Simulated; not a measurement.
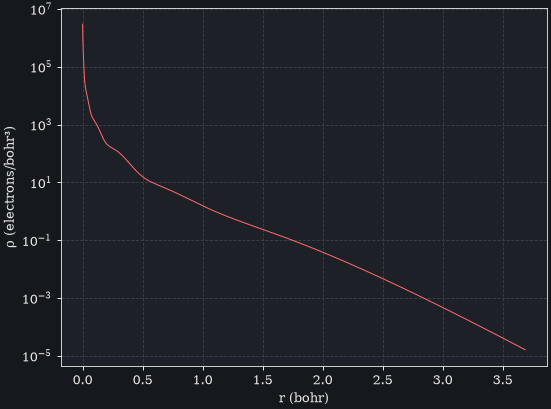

The Np⁹⁺ ion; electrons: [Xe] 4f14 5d10 5f1 6s2 6p3 (open shells shared over both j by 2j + 1). All numbers are computed, not measured: Dirac Kohn-Sham, LDA (Slater exchange, Perdew-Wang correlation), spin-unpolarised, spherical densities, point nucleus (the in-house radial solver).

The plot shows the electron density ρ(r) on a logarithmic scale.

What does the plot show?

Answer. The density falls from 3.0×10⁶ electrons/bohr³ at the inner end (r = 0.00054 bohr) to 0.001 at r = 2.84 bohr, a common measure of the size of an atom or ion. The steps in the slope mark the shells; the radial density has its minima at 0.018, 0.073 and 0.21 bohr.

The run behind this took 0.29 s of wall time on one thread (processor not recorded).
